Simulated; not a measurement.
**TaMn2B4: a trial structure relaxed**

Aim: relax a trial structure of TaMn2B4 and see where it ends.

Computed with an electronic-structure code (DFT PBE, scalar-relativistic, plane waves, PAW, unless a step's input says otherwise).

## (1) The structure to begin with

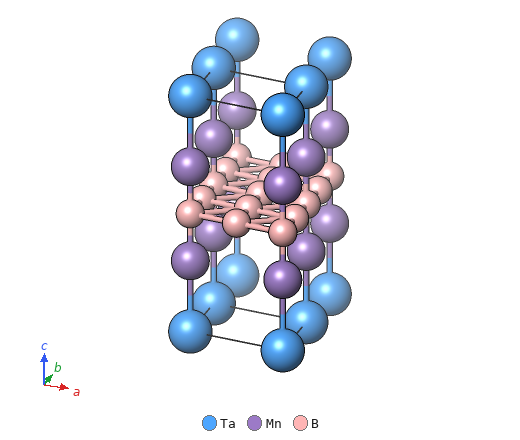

The starting structure, seen slightly off an axis (tantalum blue, manganese light purple, boron pink). 1×2×1 cells are drawn. Atoms on the faces are drawn again on the opposite ones.

As a file:

```
Ta Mn B
1.0
     3.65882    0.00000    0.00000
    -1.82941    3.16863    0.00000
     0.00000    0.00000    7.22711
Ta Mn B
1 2 4
Direct
  0.00000 0.00000 0.00000
  0.00000 0.00000 0.69988
  0.00000 0.00000 0.30012
  0.50000 0.00000 0.50000
  0.00000 0.50000 0.50000
  0.50000 0.50000 0.50000
  0.00000 0.00000 0.50000
```

A structure generator made this guess: random cell by space group and Wyckoff sites (P6/mmm, No. 191). Lengths come from tabulated atomic sizes and are only a guess.

## (2) A first look at the guess

Input file input.yaml:

```yaml
crystal:
  lattice:
    - [3.65881541, 0.0, 0.0]
    - [-1.8294077, 3.16862709, 0.0]
    - [0.0, 0.0, 7.22711068]
  atoms:
    - { symbol: Ta, position: [0.0, 0.0, 0.0] }
    - { symbol: Mn, position: [0.0, 0.0, 0.69988021], spin: 4.0 }
    - { symbol: Mn, position: [0.0, 0.0, 0.30011979], spin: 4.0 }
    - { symbol: B, position: [0.5, 0.0, 0.5] }
    - { symbol: B, position: [0.0, 0.5, 0.5] }
    - { symbol: B, position: [0.5, 0.5, 0.5] }
    - { symbol: B, position: [0.0, 0.0, 0.5] }
basis:
  ecutwfc: 420
kpoints:
  mp_grid: { grid: [6, 6, 4] }
hamiltonian:
  xc: pbe
scf:
  occupations: { method: gaussian, width: 0.1 }
  lower_state_search: "off"
output:
  forces: true
  stress: true
  eigenvalues: true
  populations: true
magnetization:
  spin_polarized: true
```

On the command line:

```bash
$ dft run input.yaml --threads 1 --pin off --max-ram 2560MiB --backend cpu --events-out ev --progress --plain --runs-dir out
```

The program printed (excerpt; [...] marks lines left out):

```text
Warning: RAYON_NUM_THREADS=1 ignored (pool sized by the plan → 1); use --threads N
[...]
Pseudopotentials: kind: paw
Pseudopotential: Ta, paw, valence charge 13, recommended cutoff 420 eV (normal), Ta.paw
Pseudopotential: Mn, paw, valence charge 15, recommended cutoff 420 eV (normal), Mn.paw
Pseudopotential: B, paw, valence charge 3, recommended cutoff 420 eV (normal), B.paw
Functional definition: PBE
[...]
Crystal: 7 atoms, lattice volume = 83.787 Å³
Basis set: ecut = 420 eV, 1609 PW (Γ), exchange–correlation on 50×50×100 points (8 copies of the dense FFT grid, shifted against one another)
Bands: 39, of which v1, the nominal top of the filled ones, is band 28 counted from 1 (27 counted from 0)
Symmetry: 24 space group operations
[...]
  atom   5  B      0.00000000     0.00000000     0.00000000
  atom   6  B      0.00000000     0.00000000     0.00000000
  atom   7  B     -0.00000000     0.00000000     0.00000000
[...]
--- Stress (GPa, compression-positive) ---
      -11.108627      -0.000000       0.000000
       -0.000000     -11.108627      -0.000000
        0.000000      -0.000000      96.818838
  P = ⅓ Tr σ = 24.8672 GPa (248.672 kbar)
--- Band table (eV; the first three rows and the last of 42) ---
[...]
--- Löwdin populations: 7 sites ---
  site symbol       q [e]    m [muB]
     0     Ta     12.7528    -0.2500
     1     Mn     14.7079     0.7294
     2     Mn     14.7079     0.7294
     3      B      3.1579    -0.0457
     4      B      3.1579    -0.0457
     5      B      3.1579    -0.0457
     6      B      2.9388    -0.0229
  spilling = 0.007616 (of n_electrons = 55.000000)
```

It took 18 s on 1 thread of Intel Xeon at 2.70GHz, shared host; peak memory 0.45 GiB.

Site by site:

| atom | moment in the atom's sphere (μB) | Löwdin electrons |
| --- | --- | --- |
| Ta1 | -0.10 | 12.75 |
| Mn2 | 0.47 | 14.71 |
| Mn3 | 0.47 | 14.71 |
| B4 | -0.02 | 3.16 |
| B5 | -0.02 | 3.16 |
| B6 | -0.02 | 3.16 |
| B7 | -0.01 | 2.94 |

The Löwdin counts miss 0.42 of the 55 electrons, which the atomic orbitals do not span, so they are no charges.

Read-out: pressure 24.9 GPa, largest force 15.36 eV/Å, gap on this mesh none (metal). A cheap, loose relaxation comes first.

(Part 1 of 3 ends here.)
